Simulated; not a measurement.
## Run report: InZnHOF$_{2}$, nudged elastic band

- system: InZnHOF$_{2}$
- method: RKS r2SCAN-D4/def2-SVP

It belongs to a series of runs on one base structure; here: band between the two ends. Figures and captions count atoms from 1; the log counts them from 0 in places.

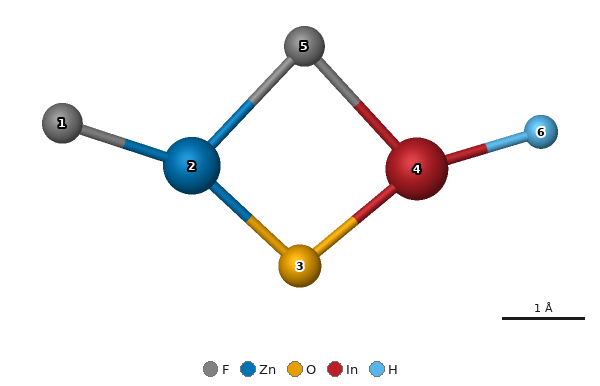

*The starting structure (ball-and-stick view, seen at a tilt; atoms are numbered from 1 in the order of the input). Sticks mark near contacts.*

### Input
```yaml
crystal:
  periodic: [false, false, false]
  atoms:
    - { symbol: F, position_ang: [-1.116366, 2.749823, 0.925622] }
    - { symbol: Zn, position_ang: [-0.514628, 1.119486, 0.735045] }
    - { symbol: O, position_ang: [-0.018223, -0.573607, 1.304703] }
    - { symbol: In, position_ang: [0.540573, -1.350755, -0.386858] }
    - { symbol: F, position_ang: [0.023603, 0.503675, -1.184005] }
    - { symbol: H, position_ang: [1.127141, -2.512622, -1.440706] }
basis:
  gaussian: { orbitals: def2-SVP }
hamiltonian:
  xc: r2scan
  dispersion: d4
neb:
  order_check: false
  images: 7
  f_tol: 0.05
  max_iterations: 60
  initial_path: idpp
  final_atoms:
    - { symbol: F, position_ang: [-1.22745155, 2.07120553, 2.73439984] }
    - { symbol: Zn, position_ang: [-0.69901186, 1.39235017, 1.23579031] }
    - { symbol: O, position_ang: [-0.18279828, 0.78297871, -0.3181124] }
    - { symbol: In, position_ang: [0.50054429, -0.98451973, -0.87609463] }
    - { symbol: F, position_ang: [0.84566033, -0.90431148, -2.80370733] }
    - { symbol: H, position_ang: [0.80515708, -2.4217032, -0.01847479] }
```

Machine: 2 threads of Intel Xeon (Sapphire Rapids), 16 GiB of memory available, shared host.

Launched with:
```bash
dft run input.yaml --threads 2 --pin off --max-ram 3072MiB --backend cpu --events-out ev --progress --plain --runs-dir out
```

### Log
```
Engine: dft, x86_64-unknown-linux-gnu
Functional definition: r2SCAN
  parameter k0 = 0.174
  parameter k1 = 0.065
  parameter a1 = 4.9479
  exchange = r2scan_x(k0 = k0, k1 = k1, a1 = a1)
  correlation = r2scan_c
1171 factors; their error is unknown
mean field evaluation 1: about -61064.5814 eV, gradient 8.8e1 eV
mean field evaluation 2: about -60891.1104 eV, gradient 2.3e2 eV
mean field evaluation 4: about -61077.5437 eV, gradient 2.1e1 eV
mean field evaluation 8: about -61078.3636 eV, gradient 6.3e-1 eV
mean field evaluation 16: about -61078.3186 eV, gradient 6.2e-5 eV
mean field -61078.31860369 eV, -2244.5868083142 hartree, gradient 6.2e-5 eV, S^2 0.000000; 0 other end points of the search recorded, 0 dependent functions left out
the calculation of the forces begins
reference -61078.31862567 eV, -2244.5868091219 hartree; 39, 39 occupied and 65, 65 virtual orbitals, 1171 factors
1171 factors; their error is unknown
mean field evaluation 32: about -61077.8197 eV, gradient 4.9e-4 eV
mean field -61077.81974169 eV, -2244.5684754739 hartree, gradient 1.5e-5 eV, S^2 0.000000; 0 other end points of the search recorded, 0 dependent functions left out
[... from here on the field's lines of each further geometry are left out, up to the last ...]
NEB iter   1: max|band force component| = 1.431e0 eV/Å  barrier→ = 0.7222 eV  barrier← = 0.2206 eV  Δτ_max = 0.1737 Å  (262 SCF iters)
NEB iter   2: max|band force component| = 6.281e-1 eV/Å  barrier→ = 0.5680 eV  barrier← = 0.0664 eV  Δτ_max = 0.2000 Å  (219 SCF iters)
NEB iter   3: max|band force component| = 3.588e-1 eV/Å  barrier→ = 0.5548 eV  barrier← = 0.0532 eV  CI = image 6  Δτ_max = 0.1976 Å  (230 SCF iters)
NEB iter   4: max|band force component| = 7.631e-1 eV/Å  barrier→ = 0.5529 eV  barrier← = 0.0514 eV  CI = image 6  Δτ_max = 0.1014 Å  (224 SCF iters)
NEB iter   5: max|band force component| = 4.156e-1 eV/Å  barrier→ = 0.5519 eV  barrier← = 0.0504 eV  CI = image 6  Δτ_max = 0.0996 Å  (221 SCF iters)
NEB iter   6: max|band force component| = 1.367e-1 eV/Å  barrier→ = 0.5471 eV  barrier← = 0.0456 eV  CI = image 6  Δτ_max = 0.1954 Å  (216 SCF iters)
NEB iter   7: max|band force component| = 9.712e-2 eV/Å  barrier→ = 0.5384 eV  barrier← = 0.0369 eV  CI = image 6  Δτ_max = 0.1953 Å  (216 SCF iters)
NEB iter   8: max|band force component| = 1.229e-1 eV/Å  barrier→ = 0.5261 eV  barrier← = 0.0245 eV  CI = image 6  Δτ_max = 0.0998 Å  (217 SCF iters)
NEB iter   9: max|band force component| = 1.176e-1 eV/Å  barrier→ = 0.5187 eV  barrier← = 0.0171 eV  CI = image 6  Δτ_max = 0.1000 Å  (214 SCF iters)
NEB iter  10: max|band force component| = 3.828e-1 eV/Å  barrier→ = 0.5152 eV  barrier← = 0.0137 eV  CI = image 6  Δτ_max = 0.0501 Å  (217 SCF iters)
NEB iter  11: max|band force component| = 1.652e-1 eV/Å  barrier→ = 0.5140 eV  barrier← = 0.0125 eV  CI = image 6  Δτ_max = 0.0680 Å  (218 SCF iters)
NEB iter  12: max|band force component| = 8.676e-2 eV/Å  barrier→ = 0.5139 eV  barrier← = 0.0124 eV  CI = image 6  Δτ_max = 0.0996 Å  (211 SCF iters)
NEB iter  13: max|band force component| = 4.275e-1 eV/Å  barrier→ = 0.5138 eV  barrier← = 0.0123 eV  CI = image 6  Δτ_max = 0.0500 Å  (209 SCF iters)
NEB iter  14: max|band force component| = 9.267e-2 eV/Å  barrier→ = 0.5139 eV  barrier← = 0.0124 eV  CI = image 6  Δτ_max = 0.0362 Å  (212 SCF iters)
NEB iter  15: max|band force component| = 8.646e-2 eV/Å  barrier→ = 0.5139 eV  barrier← = 0.0124 eV  CI = image 6  Δτ_max = 0.0242 Å  (202 SCF iters)
the calculation of the forces begins
reference -61077.81356521 eV, -2244.5682484927 hartree; 39, 39 occupied and 65, 65 virtual orbitals, 1171 factors
1171 factors; their error is unknown
mean field -61077.80730202 eV, -2244.5680183246 hartree, gradient 1.9e-5 eV, S^2 0.000000; 1 other end points of the search recorded, 0 dependent functions left out
the calculation of the forces begins
reference -61077.80732622 eV, -2244.5680192139 hartree; 39, 39 occupied and 65, 65 virtual orbitals, 1171 factors
NEB iter  16: max|band force component| = 3.380e-2 eV/Å  barrier→ = 0.5139 eV  barrier← = 0.0124 eV  CI = image 6  Δτ_max = 0.0000 Å  (393 SCF iters)
```

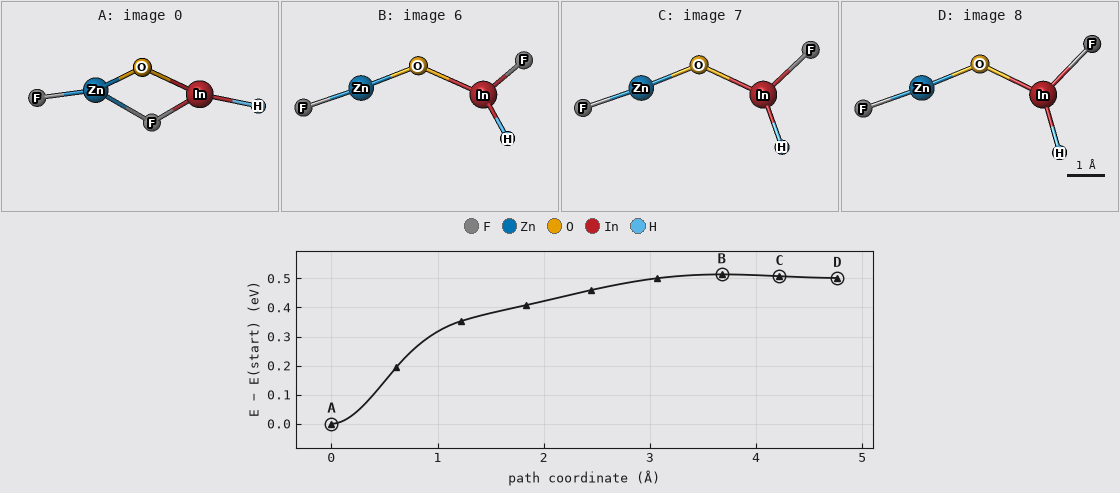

*Images of the last band (counted from 0; ball-and-stick, seen at a tilt) above the energy along the path; the line is a cubic interpolation that uses the forces.*

The highest image is number 6, 0.514 eV above the start and 0.012 eV above the end (the climbing image); the end lies 0.502 eV above the start. The path is 4.76 Å long. The band converged in 16 iterations.

```
Total energy: -61077.83366764 eV, -2244.5689872433 hartree
Atom 0 at    -1.645722     2.004044     2.555941 Å, force     0.000469    -0.000409     0.000204 eV/Å
Atom 1 at    -0.591742     1.308649     1.376183 Å, force    -0.000703     0.000757    -0.001021 eV/Å
Atom 2 at     0.516417     0.665625     0.193941 Å, force     0.000314    -0.000665     0.000644 eV/Å
Atom 3 at     0.548892    -0.975969    -0.901255 Å, force    -0.000045     0.000168     0.000830 eV/Å
Atom 4 at     0.566439    -0.447350    -2.791369 Å, force    -0.000140     0.000145    -0.000508 eV/Å
Atom 5 at     0.647815    -2.618998    -0.479641 Å, force     0.000106     0.000003    -0.000149 eV/Å
Dipole moment:     0.104320    -0.500530     0.283494 e Å
this run last wrote the band of iteration 16 to [file]
```

### The last band as extended XYZ (Å, eV, eV/Å)
```
6
Properties=species:S:1:pos:R:3:forces:R:3 image=0 energy=-61078.34756
F    -1.1164    2.7498    0.9256    0.0007  -0.0015  -0.0018
Zn   -0.5146    1.1195    0.7350   -0.0050   0.0108   0.0024
O    -0.0182   -0.5736    1.3047    0.0048  -0.0107  -0.0013
In    0.5406   -1.3508   -0.3869   -0.0012   0.0007   0.0024
F     0.0236    0.5037   -1.1840    0.0006   0.0017  -0.0025
H     1.1271   -2.5126   -1.4407    0.0000  -0.0011   0.0008
6
Properties=species:S:1:pos:R:3:forces:R:3 image=1 energy=-61078.15311
F    -1.3064    2.7020    1.1825    0.0639  -0.0016  -0.1534
Zn   -0.5265    1.1765    0.8772    0.0641  -0.0553  -0.1700
O     0.1083   -0.4772    1.1861   -0.0062  -0.0604   0.0649
In    0.5635   -1.2642   -0.5482   -0.0158  -0.0355   0.0775
F     0.2046    0.5042   -1.4535   -0.1509   0.1055   0.2854
H     0.9986   -2.7053   -1.2903    0.0449   0.0472  -0.1045
6
Properties=species:S:1:pos:R:3:forces:R:3 image=2 energy=-61077.99406
F    -1.3876    2.7157    1.4314    0.0384   0.0060  -0.0545
Zn   -0.5798    1.2164    1.1219    0.0046  -0.0189  -0.0103
O     0.1600   -0.3852    1.0934   -0.0109  -0.0245  -0.0086
In    0.5662   -1.2035   -0.6562   -0.0343  -0.0061   0.0399
F     0.3291    0.3504   -1.8559   -0.0429   0.0337   0.0604
H     0.9542   -2.7579   -1.1808    0.0451   0.0099  -0.0269
6
Properties=species:S:1:pos:R:3:forces:R:3 image=3 energy=-61077.93937
F    -1.5268    2.6455    1.7235    0.0228   0.0197  -0.0296
Zn   -0.5972    1.2676    1.2477    0.0016  -0.0044  -0.0042
O     0.3038   -0.2088    0.9668   -0.0241  -0.0293   0.0176
In    0.5637   -1.1566   -0.7447   -0.0004  -0.0069   0.0071
F     0.4693    0.1861   -2.1829   -0.0327   0.0204   0.0272
H     0.8293   -2.7978   -1.0565    0.0329   0.0004  -0.0182
6
Properties=species:S:1:pos:R:3:forces:R:3 image=4 energy=-61077.88725
F    -1.6670    2.4698    1.9770    0.0104   0.0238  -0.0282
Zn   -0.5839    1.3008    1.3076    0.0021   0.0004  -0.0030
O     0.5223    0.0497    0.7966   -0.0111  -0.0334   0.0255
In    0.5641   -1.1046   -0.8034    0.0014  -0.0070   0.0049
F     0.5460    0.0139   -2.4218   -0.0311   0.0228   0.0203
H     0.6607   -2.7936   -0.9023    0.0283  -0.0066  -0.0196
6
Properties=species:S:1:pos:R:3:forces:R:3 image=5 energy=-61077.84722
F    -1.7196    2.2440    2.2538   -0.0027   0.0140  -0.0174
Zn   -0.5792    1.3133    1.3481    0.0005   0.0015   0.0015
O     0.6313    0.3619    0.5309    0.0075  -0.0188   0.0165
In    0.5583   -1.0441   -0.8519    0.0011  -0.0043   0.0030
F     0.5669   -0.2051   -2.6289   -0.0192   0.0139   0.0079
H     0.5845   -2.7341   -0.6983    0.0128  -0.0063  -0.0113
6
Properties=species:S:1:pos:R:3:forces:R:3 image=6 energy=-61077.83364
F    -1.6457    2.0040    2.5559    0.0005  -0.0004   0.0002
Zn   -0.5917    1.3086    1.3762   -0.0007   0.0008  -0.0010
O     0.5164    0.6656    0.1939    0.0003  -0.0007   0.0006
In    0.5489   -0.9760   -0.9013    0.0000   0.0002   0.0008
F     0.5664   -0.4474   -2.7914   -0.0001   0.0001  -0.0005
H     0.6478   -2.6190   -0.4796    0.0001   0.0000  -0.0001
6
Properties=species:S:1:pos:R:3:forces:R:3 image=7 energy=-61077.83982
F    -1.4677    1.8397    2.7963    0.0051  -0.0035   0.0066
Zn   -0.6380    1.2880    1.3846   -0.0006   0.0013  -0.0017
O     0.2008    0.8180   -0.0717   -0.0090   0.0024  -0.0053
In    0.5339   -0.9207   -0.9446   -0.0012   0.0007  -0.0007
F     0.6433   -0.5984   -2.8756    0.0087  -0.0029  -0.0023
H     0.7699   -2.4905   -0.3352   -0.0031   0.0020   0.0035
6
Properties=species:S:1:pos:R:3:forces:R:3 image=8 energy=-61077.84603
F    -1.1840    1.7075    2.9934    0.0009   0.0007   0.0007
Zn   -0.6858    1.2215    1.4118   -0.0002  -0.0008  -0.0008
O    -0.2024    0.8109   -0.2162   -0.0014  -0.0003  -0.0006
In    0.4913   -0.8653   -0.9983   -0.0004   0.0021  -0.0013
F     0.7838   -0.5498   -2.9104    0.0007   0.0002   0.0016
H     0.8393   -2.3889   -0.3265    0.0003  -0.0019   0.0004
```

### Results in brief

```tsv
quantity	value
outcome	converged
barrier, forward	0.514 eV
barrier, backward	0.012 eV
wall time	4.7 min (CPU time 9.1 min)
peak memory	0.22 GiB
```

### Remarks

The order of the saddle point was not checked.
